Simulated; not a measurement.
# MnPPd2Pt3: what the fields show

```yaml
crystal:
  lattice:
    - [-3.90906, -3.96429, 0.00000]
    - [0.00000, 0.00000, 6.91083]
    - [-3.90952, 3.96474, 0.00000]
  atoms:
    - { symbol: Pt, position: [0.74683, 0.00075, 0.74972] }
    - { symbol: Pt, position: [0.25317, 0.00075, 0.25028] }
    - { symbol: Pd, position: [0.50000, 0.29265, 0.00000] }
    - { symbol: Pd, position: [0.00000, 0.29200, 0.50000] }
    - { symbol: Pd, position: [0.50000, 0.70482, 0.00000] }
    - { symbol: Pt, position: [0.00000, 0.71048, 0.50000] }
    - { symbol: Pd, position: [0.50000, 0.29413, 0.50000] }
    - { symbol: Pt, position: [0.00000, 0.28781, 0.00000] }
    - { symbol: Pt, position: [0.50000, 0.70910, 0.50000] }
    - { symbol: Pt, position: [0.00000, 0.70943, 0.00000] }
    - { symbol: Mn, position: [0.24871, 0.99869, 0.75062] }
    - { symbol: Mn, position: [0.75129, 0.99869, 0.24938] }
    - { symbol: P, position: [0.75430, 0.50035, 0.74967] }
    - { symbol: P, position: [0.24570, 0.50035, 0.25033] }
```

Space group P2; a generated structure, not necessarily the stable one; spin-polarised.

Computed with an electronic-structure code, DFT PBE, scalar-relativistic, plane waves, PAW.

In a PAW calculation such maps are meaningful between the atoms, not at the nuclei.

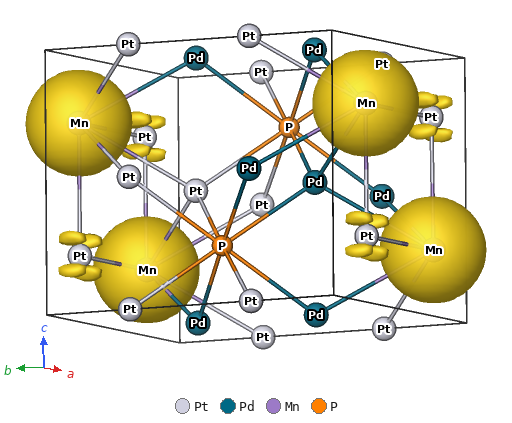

Figure 1. Isosurface of the spin density (up minus down) at +0.08 e/Å³ (yellow), seen at an oblique angle. Sticks mark near contacts.

> Which atoms carry the moments, and with what signs?

The spin density sits on Mn: +4.0 μB (×2) in one cell of 14 atoms, with smaller moments on Pt (up to +0.16 μB) and Pd (up to +0.08 μB): parallel moments (a ferromagnetic arrangement) in this solution. The cell of the calculation (14 atoms) carries 8.9 μB of net spin moment.

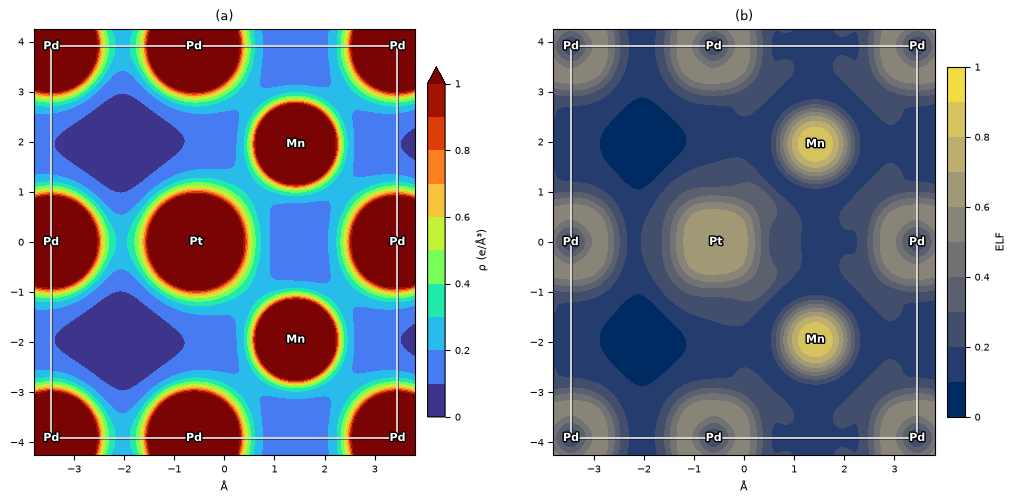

Figure 2. (a) valence charge density (pseudo); (b) ELF on the (101̄) plane of the conventional cell.

> What does the map show?

The section cuts through Pd, Pt and Mn sites.
Mn–Pt (2.79 Å): the density is about 0.29 e/Å³ at the midpoint, with its minimum of 0.26 e/Å³ about 1.2 Å from Mn; the ELF is about 0.30 at the midpoint.
Mn–Pd (2.81 Å): the density is about 0.24 e/Å³ at the midpoint; the ELF is about 0.25 at the midpoint: no shared electron pair shows on this line.
Between the atoms the lowest density in this plane is 0.03 e/Å³.
The features right at Pd, Pt and Mn lie inside the PAW spheres, where the map follows smoothed inner orbitals and isn't to be read closely.

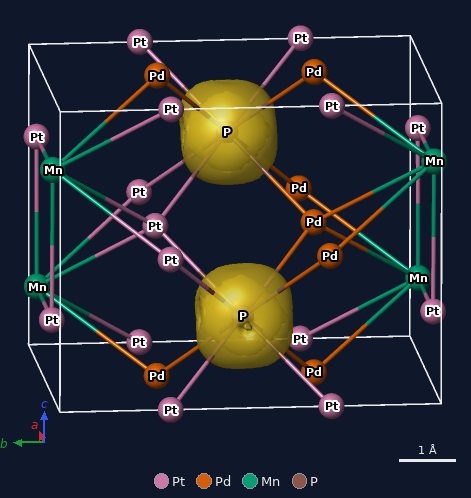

Figure 3. Isosurface of the ELF at 0.65 (yellow), seen at an oblique angle. Only the valence region is drawn (cores and ρ < 0.01 e/Å³ removed). Sticks mark near contacts.

> What do the ELF domains correspond to?

The ELF exceeds this value in two regions wrapped around P (the valence shell of each), counted in one cell of 14 atoms. Regions shared between cells count once. Along the contacts the grid gives the following. P–Pt (2.42 Å): the ELF peaks at about 0.75 in the valence shell of P, 0.8 Å from its nucleus, and is about 0.45 at the midpoint. P–Pd (2.43 Å): the ELF peaks at about 0.75 in the valence shell of P, 0.8 Å from its nucleus, and is about 0.35 at the midpoint.

> Does the calculation give a band gap?

It is metallic or semimetallic at this level of theory: no gap opens.

Cost: the run behind this (14 atoms in its input) took 72 s on 8 threads of Intel Xeon 6975P-C (Granite Rapids), with a peak memory of 3.5 GiB. Launch command: `dft run input.yaml --threads 8 --pin off --max-ram 22528MiB --backend cpu --events-out ev --progress --plain --runs-dir out`. The host was shared, so the time is rough. The program was a development build.
